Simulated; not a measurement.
Geometry relaxation of NdRe3 (part 1 of 3)

System: NdRe3 (Pm-3m, 8 atoms in the cell).
Method: DFT PBE, scalar-relativistic, plane waves, PAW.

The structure was built on a prototype by a generator; it need not be a known phase. The run did not end well. It belongs to a series of runs on one base structure; here: volume 17.132 Å³/atom. Figures and captions count atoms from 1; the log counts them from 0 in places.

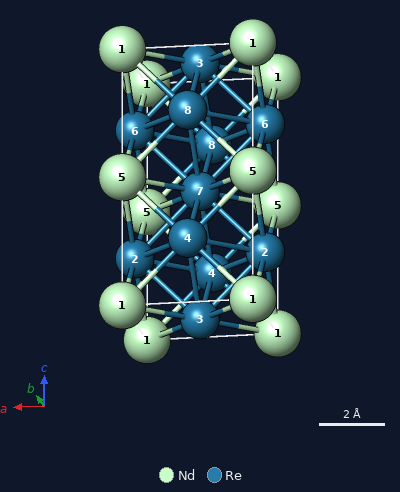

Figure 1. The structure as given in the input (ball-and-stick view of the cell of the calculation, seen at an oblique angle; atoms are numbered from 1 in the order of the input). An atom can appear more than once, as a periodic image. Near neighbours in the periodic cell (some may lie outside the picture): Nd has 12 Re at 2.89 Å; Re has 4 Nd at 2.89 Å and 8 Re at 2.89 Å.

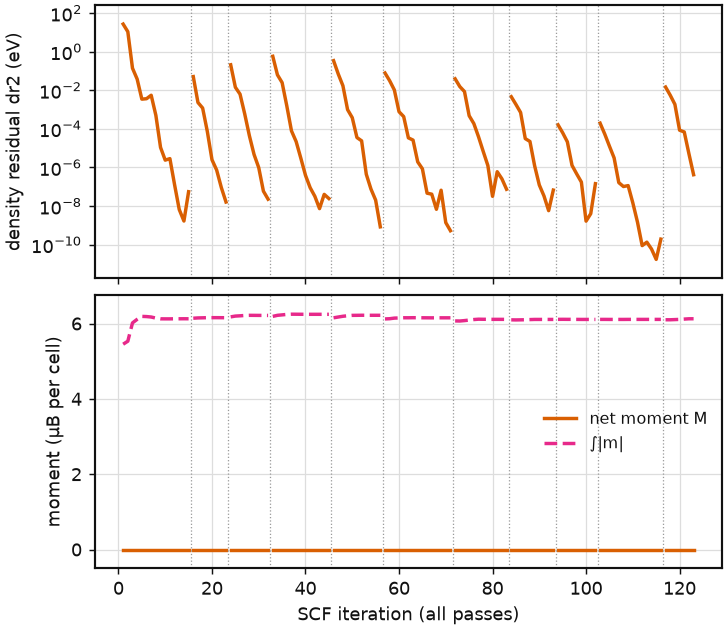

Figure 2. Convergence of the self-consistent field: density residual dr2 and magnetic moment against the SCF iteration. Dotted lines part the SCF passes that the log prints in full. The net moment stays at 0.0 μB per cell.

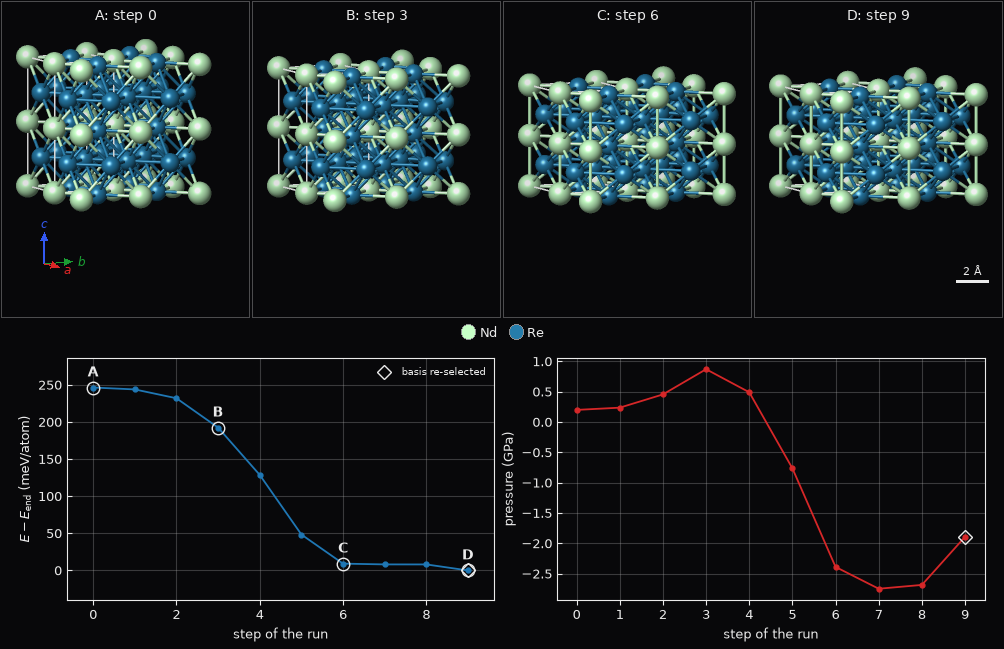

Figure 3. Frames of the relaxation (ball-and-stick view of the cell of the calculation, repeated 2 × 2 × 1, seen at an oblique angle) above the curves, on which the letters mark them (the first geometry is step 0 here and step 1 in the log).

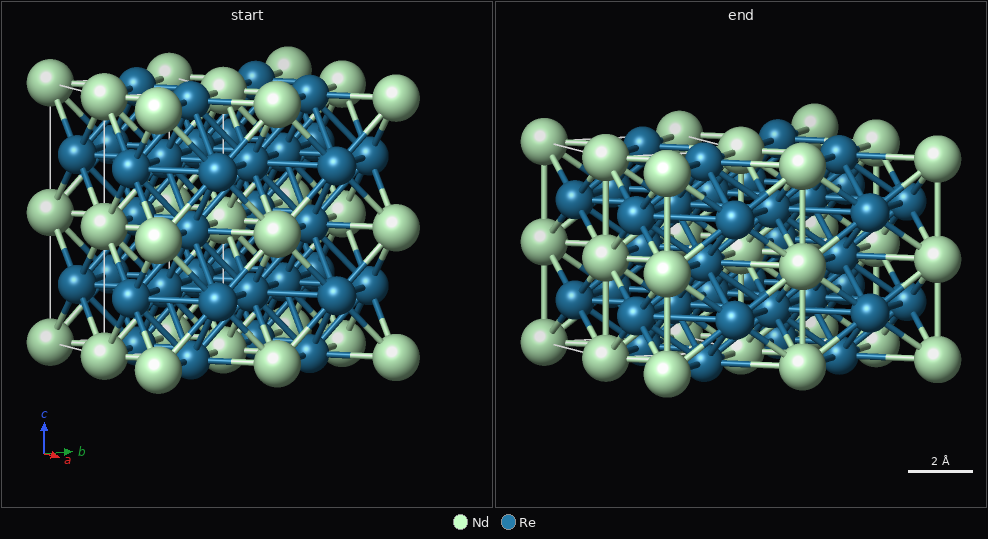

Figure 4. Before (left) and after (right) the relaxation, at one scale (ball-and-stick view of the cell of the calculation, repeated 2 × 2 × 1, seen at an oblique angle). The run was cut off at its time limit before the relaxation converged, so the last structure is only a point on the way. Over 8 geometry steps the energy falls by 238 meV per atom. The pressure goes from 0.20 to −1.89 GPa. The atoms keep their places relative to the cell (all moves are under 0.005 Å). The drawn cell changes at constant volume: a = b 4.092 → 4.654 Å (+13.7 %), c 8.184 → 6.329 Å (−22.7 %). Among the contacts that change: Nd1–Nd5 4.092 → 3.164 Å, Re2–Re4 2.894 → 3.291 Å, Nd1–Re3 2.894 → 3.291 Å, Re2–Re3 2.894 → 2.814 Å. The space group (tolerance 0.01 Å) goes from Pm-3m (No. 221) to P4/mmm (No. 123). A last SCF at the same geometry on a re-selected plane-wave basis shifts the energy by −8.1 meV per atom. (Atoms are counted from 1 in the order of the input.)

The input that produced these results follows, with the program's output.

## Input
```yaml
crystal:
  lattice:
    - [4.0922220533, 0.0, 0.0]
    - [0.0, 4.0922220533, 0.0]
    - [0.0, 0.0, 8.1844441066]
  atoms:
    - { symbol: Nd, position: [0.0, 0.0, 0.0], spin: 2.82 }
    - { symbol: Re, position: [0.0, 0.5, 0.25] }
    - { symbol: Re, position: [0.5, 0.5, 0.0] }
    - { symbol: Re, position: [0.5, 0.0, 0.25] }
    - { symbol: Nd, position: [0.0, 0.0, 0.5], spin: -2.82 }
    - { symbol: Re, position: [0.0, 0.5, 0.75] }
    - { symbol: Re, position: [0.5, 0.5, 0.5] }
    - { symbol: Re, position: [0.5, 0.0, 0.75] }
basis:
  ecutwfc: 420
  ecutrho_ratio: 4
kpoints:
  mp_grid: { grid: [8, 8, 4] }
hamiltonian:
  xc: pbe
scf:
  occupations: { method: gaussian, width: 0.05 }
output:
  forces: true
  stress: true
  eigenvalues: true
  populations: true
magnetization:
  spin_polarized: true
relax:
  f_tol: 0.01
  max_steps: 40
  cell: { stress_tol: 0.1, fix: [volume] }
```

Launched with:
```bash
dft run input.yaml --threads 2 --pin off --max-ram 2662MiB --backend cpu --events-out ev --progress --plain --runs-dir out
```

## Log
```
Warning: where an SCF of this run starts from atoms to list the orders of its open shells, Nd (site 0, from 0) starts with 3.13 μB on its 4f shell, in the place of the 2.82 μB that the deck gives it: an open f shell starts with all that it can hold by Hund's first rule. To start from spheres of the given moment, type scf.initial_density.shell_occupations: []
Warning: where an SCF of this run starts from atoms to list the orders of its open shells, Nd (site 4, from 0) starts with -3.13 μB on its 4f shell, in the place of the -2.82 μB that the deck gives it: an open f shell starts with all that it can hold by Hund's first rule. To start from spheres of the given moment, type scf.initial_density.shell_occupations: []
Nd: projections on atomic orbitals take those of the free atom [Kr 4d10] 4f4 5s2 5p6 5d0 6s2, of charge +0.00 (hamiltonian.pseudopotentials.projection_atoms); the dataset's partial waves leave at most 1.1e-3 of an orbital's norm unspanned inside its sphere
Engine: dft, aarch64-unknown-linux-gnu
Pseudopotentials: kind: paw
Pseudopotential: Nd, paw, valence charge 14, recommended cutoff 420 eV (normal), Nd.paw
Pseudopotential: Re, paw, valence charge 15, recommended cutoff 420 eV (normal), Re.paw
Functional definition: PBE
  parameter kappa = 0.804
  parameter beta = 0.06672455060314922
  exchange = pbe_x(kappa = kappa, mu = beta*pi^2/3)
  correlation = pbe_c(beta = beta)
Crystal: 8 atoms, lattice volume = 137.059 Å³
Basis set: ecut = 420 eV, 2699 PW (Γ), exchange–correlation on 60×60×120 points (8 copies of the dense FFT grid, shifted against one another)
Bands: 75, of which v1, the nominal top of the filled ones, is band 59 counted from 1 (58 counted from 0)
Symmetry: 16 space group operations
Space group: P4/mmm (ITA 123), of the structure as read, at distance tolerance 5.2e-5 Å
Magnetic group: BNS 123.348 (UNI 1008), of the structure as read, at distance tolerance 5.2e-5 Å
k-points: 45 of 256
Non-local potential: Nd, projectors of the file, l = 0: 3, l = 1: 2, l = 2: 2, l = 3: 3
Non-local potential: Re, projectors of the file, l = 0: 3, l = 1: 2, l = 2: 2, l = 3: 1
PAW form: soft (Blöchl's): semilocal exchange-correlation on the pseudo side does not see the compensation charge
PAW one-centre angular grid: Nd, 590 points (default); XC on 64 Gauss nodes
PAW one-centre angular grid: Re, 590 points (default); XC on 64 Gauss nodes
Initial density: superposition of atomic densities (chi_scale 0.1, normalization cell, long waves kept (reshape's long-wave potential 0.00 eV rms))
Starting moments: Σ|m| = 5.64 μB on 2 of 8 sites
Starting magnetic order: antiferromagnet; a translation exchanges its spin sublattices: spin-degenerate at every k-point
Initial wavefunctions: pseudopotential atomic-orbital guess
Functional: x = pbe(κ = 0.804, μ = 0.2195149727645171), c = pbe(β = 0.06672455060314922)
SCF iter   1: F=—  HF=-79869.695513 eV  |F-HF|=—  |Δ(HF+E_count)|=         —  Δρ=6.09e-2 (↑6.09e-2 ↓6.09e-2)  dr2=2.68e1  dr2_m=1.38e0  M=0.000 μB ∫|m|=5.451 μB  β_m=0.30  ethr=3.10e-3  ⟨swp⟩=5.5  Hψ=11261  notcnv=0  defer=2
Mixer restart at iter 1: flushing history
preconditioner: auto → Kerker (q_TF=auto, 2.661 Å⁻¹)  [metal: Δε(μ)=0.008 eV  Ē_g=6.574 eV  σ=0.050 eV  W_gap=0.09  n_scr=46 (ndim 8)  ℏωp=25.8 eV  f_vac=0.000  D(μ)=17.86/eV (n_scr^D=240)]
spin=Collinear: Kerker preconditioning applied to the charge; magnetization (m = ρ↑ − ρ↓) channel mixes plain (no charge-response kernel on spin).
SCF iter   2: F=—  HF=-79866.553599 eV  |F-HF|=—  |Δ(HF+E_count)|=    3.14e0  Δρ=4.00e-2 (↑4.00e-2 ↓4.00e-2)  dr2=1.08e1  dr2_m=6.75e-1  M=0.000 μB ∫|m|=5.531 μB  β_m=0.57  ethr=3.10e-3  ⟨swp⟩=2.8  Hψ=5590  notcnv=0  defer=349
SCF iter   3: F=—  HF=-79864.630464 eV  |F-HF|=—  |Δ(HF+E_count)|=    1.92e0  Δρ=8.80e-3 (↑8.80e-3 ↓8.80e-3)  dr2=1.39e-1  dr2_m=7.44e-2  M=0.000 μB ∫|m|=6.017 μB  β_m=0.61  ethr=3.10e-3  ⟨swp⟩=4.0  Hψ=7085  notcnv=0  defer=348
SCF iter   4: F=—  HF=-79864.624802 eV  |F-HF|=—  |Δ(HF+E_count)|=   5.66e-3  Δρ=4.76e-3 (↑4.76e-3 ↓4.76e-3)  dr2=3.77e-2  dr2_m=2.12e-2  M=0.000 μB ∫|m|=6.112 μB  β_m=0.81  ethr=1.18e-4  ⟨swp⟩=3.7  Hψ=5474  notcnv=0  defer=295
SCF iter   5: F=—  HF=-79864.636634 eV  |F-HF|=—  |Δ(HF+E_count)|=   1.18e-2  Δρ=1.56e-3 (↑1.56e-3 ↓1.56e-3)  dr2=3.46e-3  dr2_m=2.50e-3  M=0.000 μB ∫|m|=6.190 μB  β_m=0.73  ethr=3.19e-5  ⟨swp⟩=2.1  Hψ=5448  notcnv=0  defer=295
SCF iter   6: F=—  HF=-79864.634776 eV  |F-HF|=—  |Δ(HF+E_count)|=   1.86e-3  Δρ=1.08e-3 (↑1.08e-3 ↓1.08e-3)  dr2=3.65e-3  dr2_m=8.92e-4  M=0.000 μB ∫|m|=6.185 μB  β_m=0.87  ethr=2.93e-6  ⟨swp⟩=2.0  Hψ=6241  notcnv=0  defer=295
SCF iter   7: F=—  HF=-79864.637016 eV  |F-HF|=—  |Δ(HF+E_count)|=   2.24e-3  Δρ=9.80e-4 (↑9.80e-4 ↓9.80e-4)  dr2=5.52e-3  dr2_m=5.51e-4  M=0.000 μB ∫|m|=6.173 μB  β_m=0.80  ethr=2.93e-6  ⟨swp⟩=2.0  Hψ=4959  notcnv=0  defer=295
SCF iter   8: F=—  HF=-79864.638177 eV  |F-HF|=—  |Δ(HF+E_count)|=   1.16e-3  Δρ=4.77e-4 (↑4.77e-4 ↓4.77e-4)  dr2=5.00e-4  dr2_m=2.31e-4  M=0.000 μB ∫|m|=6.144 μB  β_m=0.90  ethr=2.93e-6  ⟨swp⟩=2.0  Hψ=5444  notcnv=0  defer=295
SCF iter   9: F=—  HF=-79864.638146 eV  |F-HF|=—  |Δ(HF+E_count)|=   3.10e-5  Δρ=1.65e-4 (↑1.65e-4 ↓1.65e-4)  dr2=1.09e-5  dr2_m=3.03e-5  M=0.000 μB ∫|m|=6.125 μB  β_m=0.95  ethr=4.24e-7  ⟨swp⟩=2.4  Hψ=5718  notcnv=0  defer=296
SCF iter  10: F=—  HF=-79864.536122 eV  |F-HF|=—  |Δ(HF+E_count)|=   1.02e-1  Δρ=3.76e-5 (↑3.76e-5 ↓3.76e-5)  dr2=2.40e-6  dr2_m=9.49e-7  M=0.000 μB ∫|m|=6.124 μB  β_m=0.91  ethr=9.22e-9  ⟨swp⟩=3.0  Hψ=6102  notcnv=0  defer=295
SCF iter  11: F=—  HF=-79864.536124 eV  |F-HF|=—  |Δ(HF+E_count)|=   2.24e-6  Δρ=2.80e-5 (↑2.80e-5 ↓2.80e-5)  dr2=2.87e-6  dr2_m=5.55e-7  M=0.000 μB ∫|m|=6.124 μB  β_m=0.95  ethr=2.03e-9  ⟨swp⟩=2.0  Hψ=5146  notcnv=0  defer=295
SCF iter  12: F=—  HF=-79864.536130 eV  |F-HF|=—  |Δ(HF+E_count)|=   5.15e-6  Δρ=5.85e-6 (↑5.85e-6 ↓5.85e-6)  dr2=1.28e-7  dr2_m=2.30e-8  M=0.000 μB ∫|m|=6.126 μB  β_m=0.98  ethr=2.03e-9  ⟨swp⟩=2.6  Hψ=5085  notcnv=0  defer=295
SCF iter  13: F=—  HF=-79864.536130 eV  |F-HF|=—  |Δ(HF+E_count)|=   3.44e-7  Δρ=1.48e-6 (↑1.48e-6 ↓1.48e-6)  dr2=6.61e-9  dr2_m=6.20e-10  M=0.000 μB ∫|m|=6.126 μB  β_m=0.99  ethr=1.08e-10  ⟨swp⟩=3.0  Hψ=6155  notcnv=0  defer=295
SCF iter  14: F=—  HF=-79864.536130 eV  |F-HF|=—  |Δ(HF+E_count)|=   5.06e-9  Δρ=8.66e-7 (↑8.66e-7 ↓8.66e-7)  dr2=1.68e-9  dr2_m=4.83e-10  M=0.000 μB ∫|m|=6.127 μB  β_m=0.98  ethr=5.60e-12  ⟨swp⟩=3.1  Hψ=6106  notcnv=0  defer=295
SCF iter  15: F=-79864.536130 eV  HF=-79864.536130 eV  |F-HF|=5.83e-8  |Δ(HF+E_count)|=   8.75e-9  Δρ=3.75e-6 (↑3.75e-6 ↓3.75e-6)  dr2=5.56e-8  dr2_m=7.69e-9  M=0.000 μB ∫|m|=6.126 μB  ethr=1.42e-12  ⟨swp⟩=9.6  Hψ=14606  notcnv=0
SCF 1 converged in 15 iterations: F = -79864.536130 eV  dr2 = 5.56e-8
  greatest PAW one-centre occupation: 1.000 electrons in one spin orbital (limit 2), on the Re atom at site 6 (counted from 0), in its partial waves of l = 0
relax step   1: F+E_penalty+E_count = -79864.53612983 eV  Δ(F+E_penalty+E_count) = +0.000e0 eV  max|allowed force component| = 2.445e-29 eV/Å  Δτ_max = 0.0000 Å  P = +0.200 GPa  Ω = 137.059 Å³  fix = [volume]  reactions: volume +0.200 GPa  (15 SCF iters, dr2 threshold 1.00e-7 eV, accepted)
Basis set: ecut = 420 eV, 2683 PW (Γ), exchange–correlation on 60×60×120 points (8 copies of the dense FFT grid, shifted against one another)
Initial density: handed on by an earlier stage of this run
Starting moments: Σ|m| = 5.64 μB on 2 of 8 sites; this step starts from the density that it was given
Initial wavefunctions: those handed on with the density
iter 1 solved again at ethr=4.43e-5 eV; its pass at ethr=3.10e-3 eV (dr2=5.23e-2 eV) is discarded
```

The PBE fixed-volume relaxation behind this (8 atoms in its input) was stopped at its time limit after 5.9 min of wall time on 2 threads of Arm Neoverse V2, with a peak memory of 0.92 GiB. The host was shared with other jobs. The program was a development build.
